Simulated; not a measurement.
# Barriers and T(E) in SiC/Zr, part 6 of 6

Aim: where the metal's Fermi level sits in the semiconductor's gap in SiC/Zr, and what the stack passes. The semiconductor is SiC zinc blende(111), undoped, with its far face capped by hydrogen, and the metal is Zr hcp(0001), in direct contact. After relaxation the nearest pair at the metal is Zr–Si at 3.08 Å, at a slant. The common net has a side of 3.097 Å, which strains the semiconductor by +0.0 % and the metal by -4.1 %, against typed lattice constants near PBE's. The first steps treat the bulk crystals alone.

PBE DFT, plane waves, PAW files (the session's first sound run).

So far. Step 6 (The contact's transmission, atomic planes in the …): The semiconductor's channels close between -1.00 and +0.45 eV. In the worse lead the potential repeats within 17 meV, which the program lets pass. Step 7 (T(E) from the semiconductor into the metal, atomic …): The semiconductor's channels close between -1.00 and +0.40 eV. In the worse lead the potential repeats within 17 meV, which the program lets pass.

### Step 9. The first cell with another functional, cutoff 500 eV

This step: r2SCAN DFT, plane waves, PAW files; ballistic transmission by layer matching between semi-infinite leads.

System of this step: SiC/Zr. The cell holds 39 atoms: 13 C, 13 Si, 12 Zr and 1 H. Cell: a = 3.097 Å, b = 3.097 Å, c = 92.239 Å, α = 90.0°, β = 90.0°, γ = 120.0°. Regions: left electrode, 20 atoms (10 C and 10 Si); barrier, 6 atoms (3 C and 3 Si); right electrode, 12 atoms (12 Zr). Vacuum lies along c.

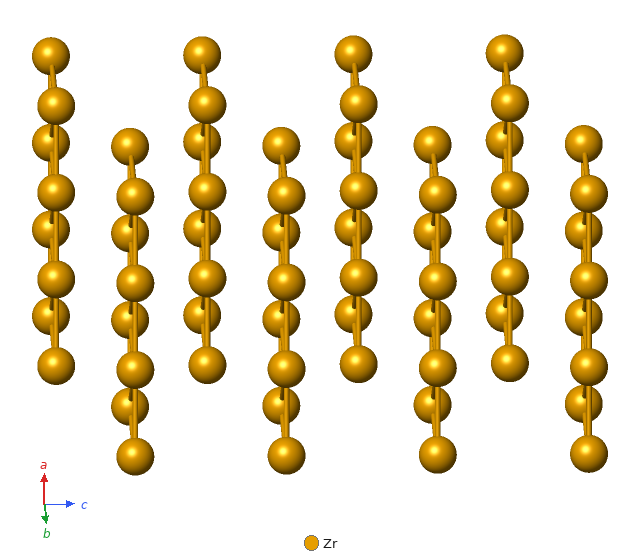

The cell of this step (carbon pink, silicon teal, zirconium orange, hydrogen green). Drawn is a stretch of 19 Å of the 64 Å that the atoms span along c, seen along the normal of the ac plane, with neighbouring cells across it.

r2SCAN opens the gap somewhat, so the first cell is run again with it to see how the barriers share the change.

input.yaml

```yaml
crystal:
  lattice:
    - [3.097, 0.0, 0.0]
    - [-1.5485, 2.6820806755, 0.0]
    - [0.0, 0.0, 92.2389474345]
  atoms:
    - { symbol: C, position: [0.66666667, 0.33333333, 0.1637052505] }
    - { symbol: Si, position: [0.0, 0.0, 0.1705582053] }
    - { symbol: C, position: [0.0, 0.0, 0.1911196184] }
    - { symbol: Si, position: [0.33333333, 0.66666667, 0.1979725731] }
    - { symbol: C, position: [0.33333333, 0.66666667, 0.2185339862] }
    - { symbol: Si, position: [0.66666667, 0.33333333, 0.2253869409] }
    - { symbol: C, position: [0.66666667, 0.33333333, 0.245948354] }
    - { symbol: Si, position: [0.0, 0.0, 0.2528013087] }
    - { symbol: C, position: [0.0, 0.0, 0.2733627218] }
    - { symbol: Si, position: [0.33333333, 0.66666667, 0.2802156765] }
    - { symbol: C, position: [0.33333333, 0.66666667, 0.3007770896] }
    - { symbol: Si, position: [0.66666667, 0.33333333, 0.3076300443] }
    - { symbol: C, position: [0.66666667, 0.33333333, 0.3281914574] }
    - { symbol: Si, position: [0.0, 0.0, 0.3350444121] }
    - { symbol: C, position: [0.0, 0.0, 0.3556058252] }
    - { symbol: Si, position: [0.33333333, 0.66666667, 0.3624587799] }
    - { symbol: C, position: [0.33333333, 0.66666667, 0.383020193] }
    - { symbol: Si, position: [0.66666667, 0.33333333, 0.3898731478] }
    - { symbol: C, position: [0.66666667, 0.33333333, 0.4104307195] }
    - { symbol: Si, position: [0.0, 0.0, 0.4172816769] }
    - { symbol: C, position: [0.0, 0.0, 0.4378625142] }
    - { symbol: Si, position: [0.33333333, 0.66666667, 0.4447093622] }
    - { symbol: C, position: [0.33333333, 0.66666667, 0.4652833906] }
    - { symbol: Si, position: [0.66666667, 0.33333333, 0.4721205548] }
    - { symbol: C, position: [0.66666667, 0.33333333, 0.4926917671] }
    - { symbol: Si, position: [0.0, 0.0, 0.5000536985] }
    - { symbol: Zr, position: [0.33333333, 0.66666667, 0.5272741186] }
    - { symbol: Zr, position: [0.66666667, 0.33333333, 0.5555538098] }
    - { symbol: Zr, position: [0.33333333, 0.66666667, 0.584881816] }
    - { symbol: Zr, position: [0.66666667, 0.33333333, 0.6141416473] }
    - { symbol: Zr, position: [0.33333333, 0.66666667, 0.6434014786] }
    - { symbol: Zr, position: [0.66666667, 0.33333333, 0.6726613099] }
    - { symbol: Zr, position: [0.33333333, 0.66666667, 0.7019211411] }
    - { symbol: Zr, position: [0.66666667, 0.33333333, 0.7311809724] }
    - { symbol: Zr, position: [0.33333333, 0.66666667, 0.7604408037] }
    - { symbol: Zr, position: [0.66666667, 0.33333333, 0.789700635] }
    - { symbol: Zr, position: [0.33333333, 0.66666667, 0.8189604662] }
    - { symbol: Zr, position: [0.66666667, 0.33333333, 0.8482202975] }
    - { symbol: H, position: [0.66666667, 0.33333333, 0.1517797025] }
kpoints:
  mp_grid: { grid: [12, 12, 1] }
scf:
  occupations: { method: fermi_dirac, width: 0.1 }
  max_iter: 150
hamiltonian:
  xc: r2scan
efield:
  axis: 3
  dipole_correction: true
output:
  transmission:
    kmesh: [18, 18]
    e_range: [-2.5, 2.5]
    de: 0.05
    leads: [[8, 10], [32, 34]]
  dos: { projected: true, e_range: [-6, 5], de: 0.05 }
  write_potential: true
  write_density: true
  volumetric_format: npy
```

Run with:

```sh
$ dft run input.yaml --threads 4 --pin off --max-ram 12288MiB --backend cpu --events-out ev --progress --plain --runs-dir out
```

Numbers of over 12 decimals in the logs are rounded to 6 here.

The program printed:

```text
[...]
Crystal: 39 atoms, lattice volume = 766.174 Å³
Basis set: ecut = 500 eV, 19573 PW (Γ), exchange–correlation on 96×96×2700 points (64 copies of the dense FFT grid, shifted against one another)
Bands: 164, of which v1, the nominal top of the filled ones, is band 125 counted from 1 (124 counted from 0)
Symmetry: 6 space group operations
[...]
k-points: 19 of 144 (time reversal used)
[...]
SCF iter   1: F=—  HF=-61940.737810 eV  |F-HF|=—  |Δ(HF+E_count)|=         —  Δρ=7.03e-3  dr2=2.16e1  dr2_τ=2.49e0  ethr=1.77e-3  p=-0.087 e·Å  D=-2.06e-2 V/Å  ΔV_dip=1.90 eV  dr2_dipole=1.12e0  V_vac-E_F(+/−)=4.51/2.61 eV  ⟨swp⟩=13.4  Hψ=18317  notcnv=0  defer=52
[...]
SCF iter  45: F=-61941.559195 eV  HF=-61941.559195 eV  |F-HF|=1.20e-8  |Δ(HF+E_count)|=  6.55e-11  Δρ=2.74e-7  dr2=1.16e-8  dr2_τ=5.32e-11  ethr=4.62e-12  p=-0.049 e·Å  D=-1.17e-2 V/Å  ΔV_dip=1.08 eV  dr2_dipole=6.99e-11  V_vac-E_F(+/−)=4.32/3.24 eV  ⟨swp⟩=1.2  Hψ=6769  notcnv=0
SCF 1 converged in 45 iterations: F = -61941.559195 eV  dr2 = 1.16e-8
[...]
transmission: 227 of 2257 steps passed
transmission: 455 of 2257 steps passed
[...]
transmission: 2257 of 2257 steps passed
[...]
SCF converged after 45 iterations
an eigenvalue changed by more than its tolerance at an iteration that met the thresholds in force, so the SCF went on 3 times, its first undamped step at iteration 25, and back to such an iteration's input 1 time: the last check found none over its tolerance
Free energy (F): -61941.559195 eV
[...]
Internal energy: -61941.125422 eV  (E = F + TS)
E sigma→0 (E₀):  -61941.342309 eV
Entropy (-TS):   -0.433773 eV (-11.122 meV/atom)
Fermi energy:    7.743922 eV
Dipole field:    D = -0.011666 V/Å  (p = -0.049398 e·Å, saw-weighted, corrected)
Work function:   Φ+ = 4.3187 eV   Φ− = 3.2426 eV
[...]
--- Band table (eV; the first three rows and the last of 19) ---
  k-point 0: bands = [... 121 lower, 8.0544, 8.1051, 8.1463, 8.2277, 8.8860, 8.8860, 8.9099, 8.9099, ... 35 higher]
  k-point 1: bands = [... 121 lower, 7.9661, 7.9945, 8.0761, 8.1041, 8.6103, 8.6453, 8.6659, 8.7213, ... 35 higher]
  k-point 2: bands = [... 121 lower, 7.7465, 7.7906, 7.8597, 7.9140, 8.0369, 8.1183, 8.2534, 8.3092, ... 35 higher]
  k-point 18: bands = [... 121 lower, 6.7937, 6.8592, 7.0914, 7.7615, 7.7622, 7.7827, 7.7848, 7.8228, ... 35 higher]
--- Transmission ---
  basis      : 85 plane waves across, 61 finite elements along
  points     : 37, standing for a mesh of 18 x 18
[...]
channels       : 0.000000e0 a spin
[...]
slowest decay  : 0.1900 /Å at (0.5000, 0.0000)
[...]
channels       : 7.006173e-1 a spin
[...]
slowest decay  : 0.0251 /Å at (0.4444, 0.1111)
  junction   : crystal 0 to crystal 1, 31.54 to 62.70 Å
    transmission   : 0.000000e0 a spin
[...]
```

Elapsed: 20 min, on 4 threads of Arm Neoverse V2, shared host; peak memory 8.4 GiB; 79 min of CPU time.

This step gave:

| Quantity | Value |
| --- | --- |
| free energy | -61941.5592 eV |
| Fermi energy | 7.744 eV |
| channels of the upper lead | 0.7006 |
| potential step in the lower lead | 0.3 meV |
| potential step in the upper lead | 19.1 meV |
| work function, upper face | 4.319 eV |
| work function, lower face | 3.243 eV |
| dipole moment | -0.04940 e·Å |
| dipole field | -0.01167 V/Å |

One spin. Table of transmission, zone mean by energy, zero at the Fermi level:

```csv
energy (eV),"transmission, zone mean"
-2.5000,0.439
-2.2500,0.342
-2.0000,0.174
-1.7500,0.0405
-1.5000,0
-1.2500,0
-1.0000,0
-0.7500,0
-0.5000,0
-0.2500,0
0.0000,0
0.2500,0
0.5000,0
0.7500,0.0249
1.0000,0.0288
1.2500,0.109
1.4000,0.134
1.5000,0.129
1.7500,0.108
2.0000,0.0947
2.2500,0.0790
2.5000,0.0771
```

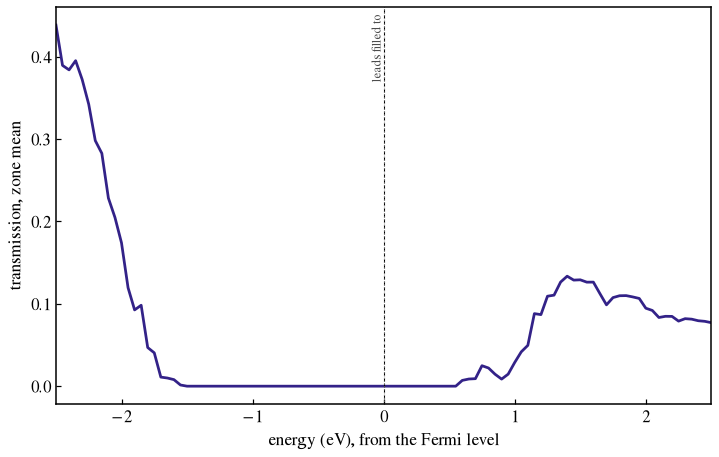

Transmission, zone mean, plotted against energy.

One spin. The open channels, zone mean by energy, zero at the Fermi level:

```csv
energy (eV),lower lead,upper lead
-2.5000,1.35,0.796
-2.2500,1.08,0.861
-2.0000,0.75,0.812
-1.7500,0.472,0.590
-1.5000,0.306,0.645
-1.2500,0.120,0.954
-1.0000,0,1.11
-0.7500,0,1.36
-0.5000,0,1.03
-0.2500,0,0.608
0.0000,0,0.701
0.2500,0,1.21
0.5000,0,1.31
0.7500,0.0278,1.18
1.0000,0.0648,1.14
1.2500,0.139,0.886
1.5000,0.176,0.867
1.7500,0.306,0.923
2.0000,0.343,1.03
2.2500,0.398,1.16
2.5000,0.528,1.20
```

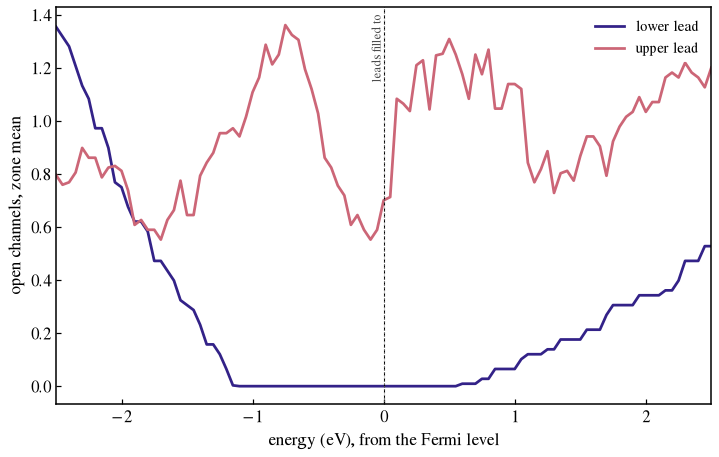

Open channels, zone mean, plotted against energy.

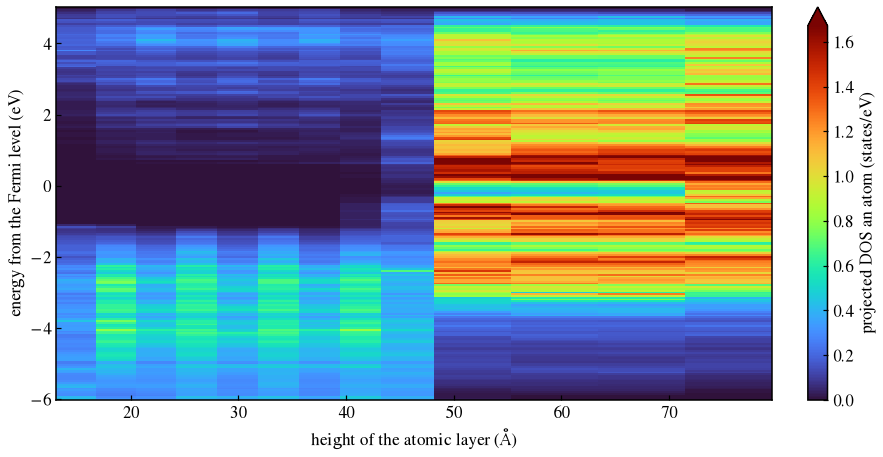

Projected DOS an atom over height of the atomic layer and energy from the Fermi level. Layers: H C Si C Si C Si C Si C Si C Si C Si C Si C Si C Si C Si C Si C Si Zr Zr Zr Zr Zr Zr Zr Zr Zr Zr Zr Zr; projections on atoms miss part of the total, and the computed bands can run out at the top of the range; a column is the mean of 3 neighbouring layers, the last of those left over.

The semiconductor's channels close between -1.15 and +0.60 eV. In the worse lead the potential repeats within 19 meV, which the program lets pass.

### Step 10. A repeat with changed settings: output.transmission.temperature = 900.0

This step: PBE DFT, plane waves, PAW files; ballistic transmission by layer matching between semi-infinite leads; changed: output.transmission.temperature = 900.0.

It is meant to test how the leads' temperature enters. Where the input is shown as a difference, that is against the step before, not the twin.

input.yaml, as its differences from that of step 9:

```diff
@@ -51,3 +51,3 @@
 hamiltonian:
-  xc: r2scan
+  xc: pbe
 efield:
@@ -61,2 +61,3 @@
     leads: [[8, 10], [32, 34]]
+    temperature: 900.0
   dos: { projected: true, e_range: [-6, 5], de: 0.05 }
```

The program printed:

```text
[...]
Crystal: 39 atoms, lattice volume = 766.174 Å³
Basis set: ecut = 420 eV, 14889 PW (Γ)
Bands: 164, of which v1, the nominal top of the filled ones, is band 125 counted from 1 (124 counted from 0)
Symmetry: 6 space group operations
[...]
k-points: 19 of 144 (time reversal used)
[...]
SCF iter   1: F=—  HF=-61753.584890 eV  |F-HF|=—  |Δ(HF+E_count)|=         —  Δρ=5.37e-3  dr2=2.55e1  ethr=1.77e-3  p=-0.087 e·Å  D=-2.06e-2 V/Å  ΔV_dip=1.90 eV  dr2_dipole=9.15e-1  V_vac-E_F(+/−)=4.57/2.67 eV  ⟨swp⟩=13.3  Hψ=19281  notcnv=0  defer=36
[...]
SCF iter  21: F=-61753.449648 eV  HF=-61753.449648 eV  |F-HF|=3.52e-9  |Δ(HF+E_count)|=   1.41e-8  Δρ=7.49e-7  dr2=1.03e-8  ethr=4.02e-11  p=-0.046 e·Å  D=-1.09e-2 V/Å  ΔV_dip=1.00 eV  dr2_dipole=5.94e-10  V_vac-E_F(+/−)=4.26/3.25 eV  ⟨swp⟩=4.5  Hψ=4684  notcnv=0
SCF 1 converged in 21 iterations: F = -61753.449648 eV  dr2 = 1.03e-8
[...]
transmission: 241 of 2405 steps passed
transmission: 481 of 2405 steps passed
[...]
transmission: 2405 of 2405 steps passed
[...]
Second SCF, for the conductance: iteration 1, dr2 6.846e-3 eV
Second SCF, for the conductance: iteration 2, dr2 1.468e-4 eV
Second SCF, for the conductance: iteration 3, dr2 4.937e-4 eV
Second SCF, for the conductance: iteration 4, dr2 4.361e-5 eV
Second SCF, for the conductance: iteration 5, dr2 1.094e-5 eV
Second SCF, for the conductance: iteration 6, dr2 6.676e-7 eV
Second SCF, for the conductance: iteration 7, dr2 3.578e-7 eV
Second SCF, for the conductance: iteration 8, dr2 7.199e-8 eV
transmission: 241 of 2405 steps passed
transmission: 481 of 2405 steps passed
[...]
transmission: 2405 of 2405 steps passed
SCF converged after 21 iterations
Free energy (F): -61753.449648 eV
[...]
Internal energy: -61752.950368 eV  (E = F + TS)
E sigma→0 (E₀):  -61753.200008 eV
Entropy (-TS):   -0.499280 eV (-12.802 meV/atom)
Fermi energy:    7.705259 eV
Dipole field:    D = -0.010869 V/Å  (p = -0.046019 e·Å, saw-weighted, corrected)
Work function:   Φ+ = 4.2563 eV   Φ− = 3.2538 eV
[...]
--- Band table (eV; the first three rows and the last of 19) ---
  k-point 0: bands = [... 121 lower, 8.0003, 8.0512, 8.2334, 8.3645, 8.7363, 8.7363, 8.7487, 8.7487, ... 35 higher]
  k-point 1: bands = [... 121 lower, 7.9414, 7.9752, 7.9992, 8.0770, 8.4829, 8.5086, 8.5342, 8.5810, ... 35 higher]
  k-point 2: bands = [... 121 lower, 7.6638, 7.7066, 7.7668, 7.8152, 7.9646, 8.0294, 8.1533, 8.2117, ... 35 higher]
  k-point 18: bands = [... 121 lower, 6.8537, 6.9043, 7.1240, 7.8080, 7.8142, 7.8228, 7.8244, 7.8356, ... 35 higher]
--- Transmission ---
  basis      : 73 plane waves across, 65 finite elements along
  points     : 37, standing for a mesh of 18 x 18
  filling    : by a second SCF (8 iterations) under fermi_dirac of width 0.077556 eV on a mesh of 18 x 18 x 1, whose Fermi level is 7.715369 eV
[...]
filled         : 197.2 meV over the level at which it is neutral
    channels       : 0.000000e0 a spin
    conductance    : 7.7371e10 S/m² at 900 K; may be off by some 0.0 % by where its bands' edges are placed, 140.2 % from the k-mesh, 87.0 % from the distance to neutral
    slowest decay  : 0.1639 /Å at (0.5000, 0.0000)
[...]
filled         : 4.6 meV over the level at which it is neutral
    channels       : 6.820988e-1 a spin
[...]
slowest decay  : 0.0066 /Å at (0.1111, 0.1111)
  junction   : crystal 0 to crystal 1, 31.54 to 62.70 Å
    transmission   : 0.000000e0 a spin
    conductance    : 5.9084e10 S/m² at 900 K (6.0287e10 on every other point, 5.9392e10 on every other energy)
    error estimate : 0.5 % from the energy spacing and 0.0 % from band edges of the leads and from resonances (wavevectors taken as independent; lower de), 147.0 % from the k-mesh, 27.7 % from the steps of its leads' Hamiltonians or their offsets (lay more layers), 92.1 % from the distance to neutral
    resistance     : 1.0462e1 Ω µm² beyond half of each lead's own
```

The job ended after 15 min (4 threads; peak memory 4.9 GiB).

Numbers from this step:

* free energy: -61753.4496 eV
* Fermi energy: 7.705 eV
* channels of the upper lead: 0.6821
* potential step in the lower lead: 0.4 meV
* ballistic conductance of the lower lead: 7.74e10 S/m²
* potential step in the upper lead: 20.2 meV
* ballistic conductance of the upper lead: 8.13e14 S/m²
* junction conductance: 5.91e10 S/m²
* error estimates by source, in the log's order: 0.5, 0, 147, 27.7, 92.1 %
* resistance-area product beyond the leads: 10.46 Ω um²
* work function, upper face: 4.256 eV
* work function, lower face: 3.254 eV
* dipole moment: -0.04602 e·Å
* dipole field: -0.01087 V/Å

One spin. Transmission, zone mean against energy, zero at the Fermi level of the second SCF:

```csv
energy (eV),"transmission, zone mean"
-2.500,0.514
-2.200,0.445
-2.000,0.287
-1.500,0.0113
-1.000,0
-0.500,0
0.000,0
0.500,0.00849
0.700,0.0585
1.000,0.0412
1.500,0.148
2.000,0.111
2.500,0.0997
```

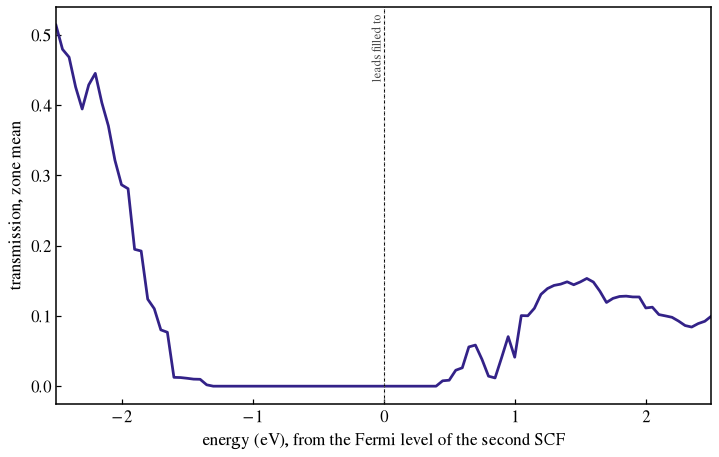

Transmission, zone mean against energy.

One spin. Open channels, zone mean against energy, zero at the Fermi level of the second SCF:

```csv
energy (eV),lower lead,upper lead
-2.5000,1.52,1
-2.2500,1.35,0.731
-2.0000,1.05,0.806
-1.7500,0.731,0.571
-1.5000,0.472,0.664
-1.2500,0.287,0.843
-1.0000,0.0648,0.978
-0.7500,0,1.29
-0.5000,0,1.08
-0.2500,0,0.849
0.0000,0,0.682
0.2500,0,1.31
0.5000,0.00926,1.23
0.7500,0.0648,1.27
1.0000,0.120,0.861
1.2500,0.176,0.830
1.5000,0.306,0.978
1.7500,0.343,1.11
2.0000,0.398,1.18
2.2500,0.528,1.18
2.5000,0.602,1.22
```

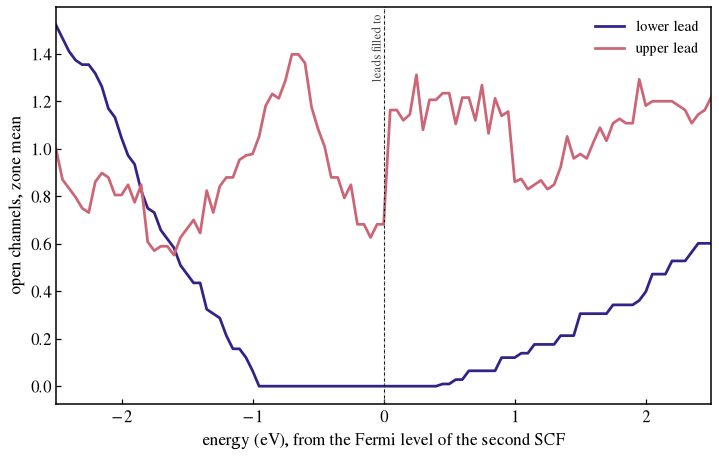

Open channels, zone mean, plotted against energy.

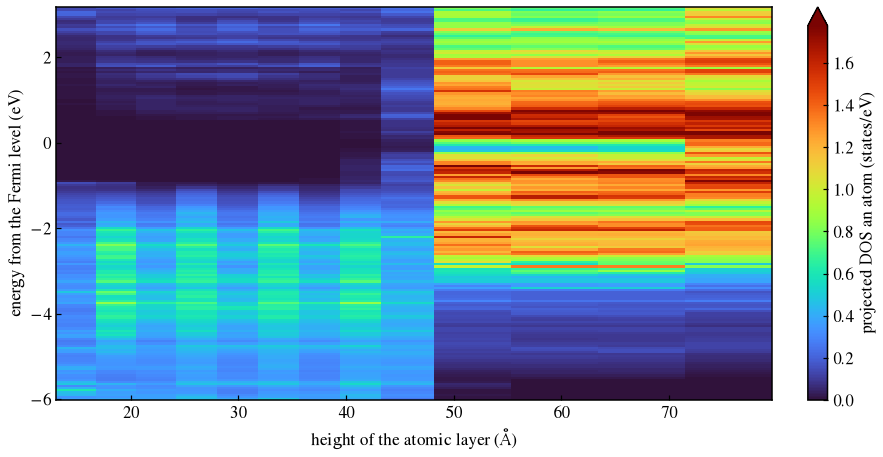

Projected DOS an atom over height of the atomic layer and energy from the Fermi level. Layers: H C Si C Si C Si C Si C Si C Si C Si C Si C Si C Si C Si C Si C Si Zr Zr Zr Zr Zr Zr Zr Zr Zr Zr Zr Zr; projections on atoms miss part of the total, and the computed bands can run out at the top of the range; a column is the mean of 3 neighbouring layers, the last of those left over.

### Step 11. What came out

```yaml
valence_edge_of_the_semiconductor_lead_against_the_fermi_level_6_planes: -1.00 eV
conduction_edge_of_the_semiconductor_lead_against_the_fermi_level_6_planes: +0.45 eV
valence_edge_of_the_semiconductor_lead_against_the_fermi_level_10_planes: -1.00 eV
conduction_edge_of_the_semiconductor_lead_against_the_fermi_level_10_planes: +0.45 eV
valence_edge_of_the_semiconductor_lead_against_the_fermi_level_14_planes: -1.00 eV
conduction_edge_of_the_semiconductor_lead_against_the_fermi_level_14_planes: +0.40 eV
valence_edge_of_the_semiconductor_lead_against_the_fermi_level_r2scan: -1.15 eV
conduction_edge_of_the_semiconductor_lead_against_the_fermi_level_r2scan: +0.60 eV
```

**Reading.** The metal's Fermi level lies in the gap of the semiconductor, 0.45 eV under the first conduction channel and 1.00 eV over the last valence one, as read in the lead, away from the contact; bands can bend on the way there. The edges are read from the typed mesh and energy grid, to 0.05 eV at best. Adding 8 atomic planes to the layer under the metal moves the conduction edge by -0.05 eV, about one grid step or less. r2SCAN moves the edges to -1.15 and +0.60 eV, 1.75 eV apart on the grid against 1.45 eV. The semiconductor is undoped and only a few nanometres thick, with its far face capped by hydrogen. A semilocal functional narrows gaps, and the two barriers add up to the gap, so their sum is too small. No spin-orbit coupling, phonons, disorder or image charges enter; the interfaces are ordered, one cell wide and lattice-matched by strain. Semilocal gaps are too small, which can bring a band edge of the barrier nearer to the Fermi level than it is.

[Logs are printed without paths, hosts, clocks, repeated set-up lines and the standing remarks that a program may print on its own settings, such as how far it seeks lower states.]

[Hosts, paths, dates, database ids (printed as entryN), source tags and the programs' standing remarks are cut or masked in the printed files.]
